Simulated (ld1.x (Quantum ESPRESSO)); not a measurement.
**Pseudopotential generation for Pd: ultrasoft, PBE**

Do these settings give a usable potential? It is generated, then checked for transferability, scattering, ghosts and hardness.

Method: ld1.x (Quantum ESPRESSO) 7.5, PBE, scalar-relativistic.

### 1 Settings

The settings as typed:

| Quantity | Value |
| --- | --- |
| element | palladium (Pd, Z = 46) |
| type | ultrasoft |
| frozen core | [Ar] 3d10 |
| valence charge | 18 |
| reference configuration | 4s2 4p6 4d9 5s1 5p0 |
| partial waves | 4s (bound): rcut 1.25, rcutus 1.40 bohr; 5s (bound): rcut 1.25, rcutus 1.40 bohr; 4p (bound): rcut 1.85, rcutus 2.25 bohr; 5p (bound, empty): rcut 1.85, rcutus 2.25 bohr; 4d (bound): rcut 1.55, rcutus 2.00 bohr; 4d channel at 1.15 Ry: rcut 1.55, rcutus 2.00 bohr |
| local potential | all-electron potential smoothed inside 1.15 bohr (lloc = -1) |
| core correction | Bessel-smoothed model core inside 1.40 bohr |
| augmentation charge | PSQ, inside the norm-conserving radii |

### 2 Generation

Pd.in

```
 &input
   title='Pd', zed=46., rel=1, dft='PBE', iswitch=3,
   config='[Kr] 4d9 5s1 5p0',
   nld=3, rlderiv=2.45, eminld=-9.0, emaxld=5.0, deld=0.04
 /
 &inputp
   pseudotype=3, tm=.true., lloc=-1, rcloc=1.15,
   nlcc=.true., new_core_ps=.true., rcore=1.40,
   which_augfun='PSQ', rmatch_augfun_nc=.true.,
   file_pseudopw='Pd.UPF', file_wfcaegen='ae.wfc', file_wfcncgen='nc.wfc', file_beta='beta', file_chi='chi', file_wfcusgen='us.wfc'
 /
6
4S  1  0   2.00   0.00  1.25  1.40  0.0
5S  2  0   1.00   0.00  1.25  1.40  0.0
4P  2  1   6.00   0.00  1.85  2.25  0.0
5P  3  1   0.00   0.00  1.85  2.25  0.0
4D  3  2   9.00   0.00  1.55  2.00  0.0
4D  3  2   0.00   1.15  1.55  2.00  0.0
 &test
   configts(1)='4s2 4p6 4d9 5s1 5p0'
 /
```

On the command line:

```sh
$ ld1.x < Pd.in > Pd.out
```

Output in Pd.out (without the banner and most projector matrices):

```text
     Program LD1 v.7.5
     --------------------------- All-electron run ----------------------------

     Pd
     scalar relativistic calculation

     atomic number is 46.00
     dft =PBE   lsd =0 sic =0 latt =0  beta=0.20 tr2=1.0E-14
     Exchange-correlation= PBE
                           (   1   4   3   4   0   0   0)
     mesh =1235 r(mesh) =  99.12271 a.u. xmin = -7.00 dx = 0.01250
     1 Ry =  13.60569312 eV, c = 137.03599908

     n l     nl                  e(Ry)          e(Ha)          e(eV)
     1 0     1S 1( 2.00)     -1776.4457      -888.2228    -24169.7750
     2 0     2S 1( 2.00)      -259.5848      -129.7924     -3531.8317
     2 1     2P 1( 6.00)      -232.7525      -116.3763     -3166.7593
     3 0     3S 1( 2.00)       -47.0098       -23.5049      -639.6006
     3 1     3P 1( 6.00)       -38.1904       -19.0952      -519.6063
     4 0     4S 1( 2.00)        -6.5205        -3.2603       -88.7165
     4 1     4P 1( 6.00)        -4.0033        -2.0017       -54.4680
     3 2     3D 1(10.00)       -24.1852       -12.0926      -329.0564
     4 2     4D 1( 9.00)        -0.4915        -0.2457        -6.6871
     5 0     5S 1( 1.00)        -0.3200        -0.1600        -4.3545
     5 1     5P 1( 0.00)        -0.0582        -0.0291        -0.7923

     final scf error:  9.6E-15 reached in  29 iterations

     Etot =  -10091.678207 Ry,   -5045.839103 Ha, -137304.276774 eV

     Ekin =   10467.731285 Ry,    5233.865643 Ha,  142420.739561 eV
     Encl =  -24375.668869 Ry,  -12187.834435 Ha, -331647.870304 eV
     Eh   =    4103.731275 Ry,    2051.865637 Ha,   55834.108385 eV
     Exc  =    -287.471897 Ry,    -143.735949 Ha,   -3911.254416 eV

     normalization and overlap integrals

     s(1S/1S) =  1.000000  <r> =   0.0319  <r2> =    0.0014  r(max) =   0.0207
     s(2S/2S) =  1.000000  <r> =   0.1383  <r2> =    0.0226  r(max) =   0.1175
     s(2P/2P) =  1.000000  <r> =   0.1206  <r2> =    0.0178  r(max) =   0.0938
     s(3S/3S) =  1.000000  <r> =   0.3793  <r2> =    0.1646  r(max) =   0.3401
     s(3P/3P) =  1.000000  <r> =   0.3787  <r2> =    0.1666  r(max) =   0.3358
     s(4S/4S) =  1.000000  <r> =   0.9448  <r2> =    1.0121  r(max) =   0.8469
     s(4P/4P) =  1.000000  <r> =   1.0397  <r2> =    1.2405  r(max) =   0.9129
     s(3D/3D) =  1.000000  <r> =   0.3576  <r2> =    0.1526  r(max) =   0.2819
     s(4D/4D) =  1.000000  <r> =   1.4987  <r2> =    2.8071  r(max) =   1.0875
     s(5S/5S) =  1.000000  <r> =   3.2327  <r2> =   12.1858  r(max) =   2.5763
     s(5P/5P) =  1.000000  <r> =   5.3274  <r2> =   34.5478  r(max) =   3.8917

     ------------------------ End of All-electron run ------------------------

     --------------------- Generating US pseudopotential ---------------------

      Generating local potential from pseudized AE potential:
      Matching radius rcloc =   1.1500

      Local pseudo, rcloc= 1.158 Estimated cut-off energy=    18.85 Ry

      Computing core charge for nlcc:

       r > 1.41 : true rho core
      Core charge pseudized with two Bessel functions
      Integrated core pseudo-charge :   0.12
      Wfc-us  4S rcutus= 1.414  Estimated cut-off energy=    26.97 Ry
      Wfc-us  5S rcutus= 1.414  Estimated cut-off energy=    52.95 Ry
      Wfc-us  4P rcutus= 2.274  Estimated cut-off energy=    17.38 Ry
      Wfc-us  5P rcutus= 2.274  Estimated cut-off energy=    13.27 Ry
      Wfc-us  4D rcutus= 2.006  Estimated cut-off energy=    29.09 Ry
      Wfc-us  4D rcutus= 2.006  Estimated cut-off energy=    49.97 Ry

     Q pseudized with Bessel functions
     Expected ecutrho=     231.4941 due to l1=  0   l2=  2

     ------------------- End of pseudopotential generation -------------------

     [... the all-electron block is printed once more ...]


     Computing logarithmic derivative in   2.43544

       Warning: n=3, l=1 expected 1 nodes, found 0
       Setting wfc to zero for this iteration
       (This warning will only be printed once per wavefunction)

     Computing logarithmic derivative in   2.43544
     Computing the partial wave expansion
     R is outside the sphere for l=    0 j= 0.00
     R is outside the sphere for l=    0 j= 0.00
     R is outside the sphere for l=    1 j= 0.00
     R is outside the sphere for l=    1 j= 0.00
     R is outside the sphere for l=    2 j= 0.00
     R is outside the sphere for l=    2 j= 0.00

     ---------------------- Testing the pseudopotential ----------------------

     Pd
     scalar relativistic calculation

     atomic number is 46.00   valence charge is 18.00
     dft =PBE   lsd =0 sic =0 latt =0  beta=0.20 tr2=1.0E-14
     mesh =1235 r(mesh) =  99.12271 xmin = -7.00 dx = 0.01250

     n l     nl             e AE (Ry)        e PS (Ry)    De AE-PS (Ry)
     1 0     4S   1( 2.00)       -6.52055       -6.52054       -0.00001
     2 1     4P   1( 6.00)       -4.00332       -4.00332       -0.00001
     3 2     4D   1( 9.00)       -0.49149       -0.49149        0.00000
     2 0     5S   1( 1.00)       -0.32005       -0.32004       -0.00001
     3 1     5P   1( 0.00)       -0.05823       -0.05538       -0.00286

     eps = 4.2E-15  iter =  8

     Etot =  -10091.678207 Ry,   -5045.839103 Ha, -137304.276774 eV
     Etotps =  -258.518746 Ry,    -129.259373 Ha,   -3517.326725 eV

     Ekin =      44.246188 Ry,      22.123094 Ha,     602.000061 eV
     Encl =    -592.806067 Ry,    -296.403033 Ha,   -8065.537423 eV
     Ehrt =     224.107280 Ry,     112.053640 Ha,    3049.134884 eV
     Ecxc =     -25.263415 Ry,     -12.631707 Ha,    -343.726268 eV
     (Ecc =      -0.067219 Ry,      -0.033609 Ha,      -0.914559 eV)
     Epseu=      91.197266 Ry,      45.598633 Ha,    1240.802022 eV

     ---------------------- End of pseudopotential test ----------------------
```

Wall time 3.9 s (1 thread of Intel Xeon Platinum 8259CL at 2.50GHz, shared host). (Generation and the later configuration tests together.)

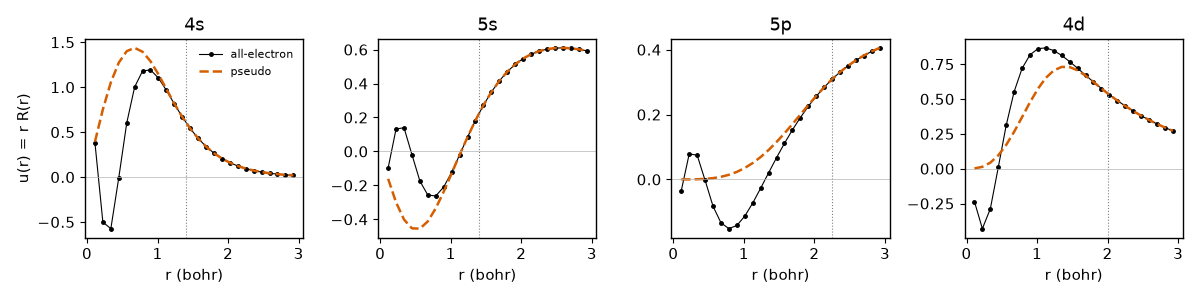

All-electron and pseudo partial waves (4s, 5s, 5p, 4d), with the matching radii dotted. The curves join 26 sampled radii, too few to resolve the innermost nodes.

### 3 Transferability test

Pd.test.in

```
 &input
   title='Pd', zed=46., rel=1, dft='PBE', iswitch=2,
   config='[Kr] 4d9 5s1 5p0'
 /
 &test
   file_pseudo='Pd.UPF', nconf=8,
   configts(1)='4s2 4p6 4d9 5s1 5p0',
   configts(2)='4s2 4p6 4d10 5s0 5p0',
   configts(3)='4s2 4p6 4d9 5s0 5p0',
   configts(4)='4s2 4p6 4d8 5s0 5p0',
   configts(5)='4s2 4p6 4d9 5s0 5p1',
   configts(6)='4s2 4p6 4d7 5s0 5p0',
   configts(7)='4s2 4p6 4d6 5s0 5p0',
   configts(8)='4s2 4p6 4d8 5s1 5p0'
 /
```

On the command line:

```sh
$ ld1.x < Pd.test.in > Pd.test.out
```

Pd.test.out, the pseudopotential blocks, each with the warnings that came before it:

```text
     Warning: n=3, l=1 expected 1 nodes, found 0
     ---------------------- Testing the pseudopotential ----------------------

     Pd
     scalar relativistic calculation

     atomic number is 46.00   valence charge is 18.00
     dft =PBE   lsd =0 sic =0 latt =0  beta=0.20 tr2=1.0E-14
     mesh =1235 r(mesh) =  99.12271 xmin = -7.00 dx = 0.01250

     n l     nl             e AE (Ry)        e PS (Ry)    De AE-PS (Ry)
     1 0     4S   1( 2.00)       -6.52055       -6.52054       -0.00001
     2 1     4P   1( 6.00)       -4.00332       -4.00332       -0.00001
     3 2     4D   1( 9.00)       -0.49149       -0.49149        0.00000
     2 0     5S   1( 1.00)       -0.32005       -0.32004       -0.00001
     3 1     5P   1( 0.00)       -0.05823       -0.05538       -0.00286

     eps = 4.2E-15  iter =  8

     Etot =  -10091.678207 Ry,   -5045.839103 Ha, -137304.276774 eV
     Etotps =  -258.518746 Ry,    -129.259373 Ha,   -3517.326726 eV

     Ekin =      44.246188 Ry,      22.123094 Ha,     602.000061 eV
     Encl =    -592.806067 Ry,    -296.403033 Ha,   -8065.537423 eV
     Ehrt =     224.107280 Ry,     112.053640 Ha,    3049.134884 eV
     Ecxc =     -25.263415 Ry,     -12.631707 Ha,    -343.726268 eV
     (Ecc =      -0.067219 Ry,      -0.033609 Ha,      -0.914559 eV)
     Epseu=      91.197266 Ry,      45.598633 Ha,    1240.802021 eV

     ---------------------- End of pseudopotential test ----------------------

     Warning: n=2, l=1 expected 0 nodes, found 1
     ---------------------- Testing the pseudopotential ----------------------

     Pd
     [...]
     n l     nl             e AE (Ry)        e PS (Ry)    De AE-PS (Ry)
     1 0     4S   1( 2.00)       -6.27173       -6.28200        0.01027  !
     2 1     4P   1( 6.00)       -3.76303       -3.77628        0.01325  !
     3 2     4D   1(10.00)       -0.29749       -0.29667       -0.00082
     2 0     5S   1( 0.00)       -0.24415       -0.24418        0.00003
     3 1     5P   1( 0.00)       -0.02302       -0.02302        0.00000

     eps = 5.6E-15  iter = 14

     Etot =  -10091.788518 Ry,   -5045.894259 Ha, -137305.777636 eV
     Etotps =  -258.628566 Ry,    -129.314283 Ha,   -3518.820895 eV
     dEtot_ae =      -0.110311 Ry
     dEtot_ps =      -0.109819 Ry,   Delta E=      -0.000492 Ry

     [...]
     ---------------------- End of pseudopotential test ----------------------

     ---------------------- Testing the pseudopotential ----------------------

     Pd
     [...]
     n l     nl             e AE (Ry)        e PS (Ry)    De AE-PS (Ry)
     1 0     4S   1( 2.00)       -7.10592       -7.10678        0.00086
     2 1     4P   1( 6.00)       -4.59111       -4.59190        0.00080
     3 2     4D   1( 9.00)       -1.07411       -1.07416        0.00006
     2 0     5S   1( 0.00)       -0.81158       -0.81172        0.00014
     3 1     5P   1( 0.00)       -0.45944       -0.45948        0.00004

     eps = 5.2E-15  iter = 12

     Etot =  -10091.118567 Ry,   -5045.559283 Ha, -137296.662487 eV
     Etotps =  -257.958955 Ry,    -128.979478 Ha,   -3509.710387 eV
     dEtot_ae =       0.559640 Ry
     dEtot_ps =       0.559791 Ry,   Delta E=      -0.000151 Ry

     [...]
     ---------------------- End of pseudopotential test ----------------------

     ---------------------- Testing the pseudopotential ----------------------

     Pd
     [...]
     n l     nl             e AE (Ry)        e PS (Ry)    De AE-PS (Ry)
     1 0     4S   1( 2.00)       -8.12019       -8.10511       -0.01508  !
     2 1     4P   1( 6.00)       -5.59285       -5.57431       -0.01855  !
     3 2     4D   1( 8.00)       -2.00839       -2.00642       -0.00198
     2 0     5S   1( 0.00)       -1.48819       -1.48786       -0.00032
     3 1     5P   1( 0.00)       -1.03472       -1.03468       -0.00004

     eps = 6.2E-15  iter = 13

     Etot =  -10089.588436 Ry,   -5044.794218 Ha, -137275.843995 eV
     Etotps =  -256.429275 Ry,    -128.214638 Ha,   -3488.898026 eV
     dEtot_ae =       2.089771 Ry
     dEtot_ps =       2.089471 Ry,   Delta E=       0.000300 Ry

     [...]
     ---------------------- End of pseudopotential test ----------------------

     ---------------------- Testing the pseudopotential ----------------------

     Pd
     [...]
     n l     nl             e AE (Ry)        e PS (Ry)    De AE-PS (Ry)
     1 0     4S   1( 2.00)       -6.65908       -6.65933        0.00025
     2 1     4P   1( 6.00)       -4.14307       -4.14309        0.00002
     3 2     4D   1( 9.00)       -0.62724       -0.62747        0.00023
     2 0     5S   1( 0.00)       -0.41275       -0.41285        0.00010
     3 1     5P   1( 1.00)       -0.12492       -0.12490       -0.00002

     eps = 5.0E-15  iter = 12

     Etot =  -10091.403492 Ry,   -5045.701746 Ha, -137300.539090 eV
     Etotps =  -258.243931 Ry,    -129.121965 Ha,   -3513.587674 eV
     dEtot_ae =       0.274715 Ry
     dEtot_ps =       0.274815 Ry,   Delta E=      -0.000100 Ry

     [...]
     ---------------------- End of pseudopotential test ----------------------

     ---------------------- Testing the pseudopotential ----------------------

     Pd
     [...]
     n l     nl             e AE (Ry)        e PS (Ry)    De AE-PS (Ry)
     1 0     4S   1( 2.00)       -9.26640       -9.22709       -0.03931  !
     2 1     4P   1( 6.00)       -6.72078       -6.67516       -0.04562  !
     3 2     4D   1( 7.00)       -3.06040       -3.04959       -0.01081  !
     2 0     5S   1( 0.00)       -2.24747       -2.24479       -0.00268
     3 1     5P   1( 0.00)       -1.70442       -1.70552        0.00110

     eps = 4.9E-15  iter = 12

     Etot =  -10087.063043 Ry,   -5043.531521 Ha, -137241.484272 eV
     Etotps =  -253.909335 Ry,    -126.954667 Ha,   -3454.612487 eV
     dEtot_ae =       4.615164 Ry
     dEtot_ps =       4.609411 Ry,   Delta E=       0.005752 Ry

     [...]
     ---------------------- End of pseudopotential test ----------------------

     ---------------------- Testing the pseudopotential ----------------------

     Pd
     [...]
     n l     nl             e AE (Ry)        e PS (Ry)    De AE-PS (Ry)
     1 0     4S   1( 2.00)      -10.51819      -10.44508       -0.07312  !
     2 1     4P   1( 6.00)       -7.94944       -7.86864       -0.08080  !
     3 2     4D   1( 6.00)       -4.20893       -4.18020       -0.02873  !
     2 0     5S   1( 0.00)       -3.07584       -3.06788       -0.00796  !
     3 1     5P   1( 0.00)       -2.45090       -2.45717        0.00626  !

     eps = 9.1E-16  iter = 11

     Etot =  -10083.436205 Ry,   -5041.718103 Ha, -137192.138636 eV
     Etotps =  -250.301039 Ry,    -125.150520 Ha,   -3405.519132 eV
     dEtot_ae =       8.242001 Ry
     dEtot_ps =       8.217707 Ry,   Delta E=       0.024295 Ry

     [...]
     ---------------------- End of pseudopotential test ----------------------

     ---------------------- Testing the pseudopotential ----------------------

     Pd
     [...]
     n l     nl             e AE (Ry)        e PS (Ry)    De AE-PS (Ry)
     1 0     4S   1( 2.00)       -7.41999       -7.40678       -0.01322  !
     2 1     4P   1( 6.00)       -4.89225       -4.87578       -0.01647  !
     3 2     4D   1( 8.00)       -1.32086       -1.31983       -0.00103
     2 0     5S   1( 1.00)       -0.91525       -0.91499       -0.00025
     3 1     5P   1( 0.00)       -0.53025       -0.52998       -0.00027

     eps = 4.1E-15  iter = 14

     Etot =  -10090.785992 Ry,   -5045.392996 Ha, -137292.137578 eV
     Etotps =  -257.626723 Ry,    -128.813362 Ha,   -3505.190135 eV
     dEtot_ae =       0.892214 Ry
     dEtot_ps =       0.892023 Ry,   Delta E=       0.000192 Ry

     [...]
     ---------------------- End of pseudopotential test ----------------------
```

Excitation and ionisation energies from 4s2 4p6 4d9 5s1 5p0, with the error of the potential. A star marks tests that logged a warning.

| valence configuration | charge | ΔE all-electron (eV) | error AE − PS (meV) |
| --- | --- | --- | --- |
| 4s2 4p6 4d10 5s0 5p0 * | 0 | -1.501 | -6.7 |
| 4s2 4p6 4d9 5s0 5p0 | +1 | 7.614 | -2.1 |
| 4s2 4p6 4d8 5s0 5p0 | +2 | 28.433 | +4.1 |
| 4s2 4p6 4d9 5s0 5p1 | 0 | 3.738 | -1.4 |
| 4s2 4p6 4d7 5s0 5p0 | +3 | 62.793 | +78 |
| 4s2 4p6 4d6 5s0 5p0 | +4 | 112.138 | +331 |
| 4s2 4p6 4d8 5s1 5p0 | +1 | 12.139 | +2.6 |

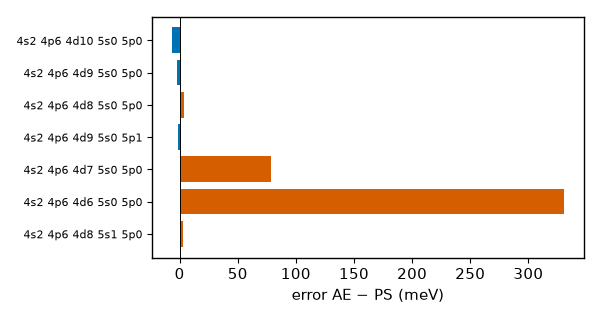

Error of the potential in each test configuration.

### 4 Does it scatter like the atom?

Taken from the files of the generation run. The phase is arctan(r·u′/u) with u = r·R, unwrapped, with energies in Ry. A pole is an energy at which the radial function vanishes at the test radius. The pseudo phase is shifted by a multiple of π to meet the all-electron one at the reference energy. Levels narrower than the energy grid can be missing from the poles. Left out: s, d, where the overlap operator is not positive , so their phases aren't trusted. The last column is the largest difference on the grid between −1 and +1 Ry.

| channel | radius (bohr) | reference (Ry) | poles AE | poles PS | window around the reference with phases within 0.05 rad (Ry) | largest difference near zero (rad) |
| --- | --- | --- | --- | --- | --- | --- |
| p | 2.44 | -0.06 | -3.94, 4.12 | -3.94, 3.53 | below 3.7 | 0.018 |

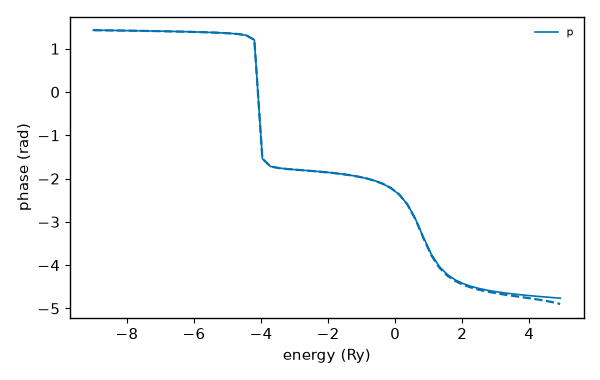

All-electron (solid) and pseudo (dashed) phases against energy.

### 5 Cutoff and ghost test in a Bessel basis

This step uses the generator's waves and projectors in a separate script. Basis: spherical Bessel functions vanishing at 20 bohr, q² up to the cutoff; potential fixed at the reference.

No cutoffs are read. The overlap operator is not positive in s, d (lowest eigenvalue -1.986), so the test is not defined there. The ghost test is not conclusive.

### 6 Summary of results

| quantity | value |
| --- | --- |
| cutoffs | not determined |
| bound ghosts | not determined |
| largest test error (AE − PS) | +331 meV, for 4s2 4p6 4d6 5s0 5p0 |
| largest phase difference near zero energy, channels read | 0.018 rad |
| lowest eigenvalue of the overlap (Bessel basis) | -1.986 (d) |
| density cutoff estimated by the generator | 231 Ry |

In words: The overlap operator is not positive definite in s, d, so a plane-wave run would break down once the basis is large enough. By total energies transferability is fair for so large an energy: the largest error is 331 meV on 112.1 eV, for 4s2 4p6 4d6 5s0 5p0. That test lies far up in energy; among those under 40 eV, nearer to bonding, the largest error is 6.7 meV. No cutoffs are read. Ghosts could not be judged. Near zero energy the phases of the channels with partial waves that could be evaluated agree within 0.018 rad.
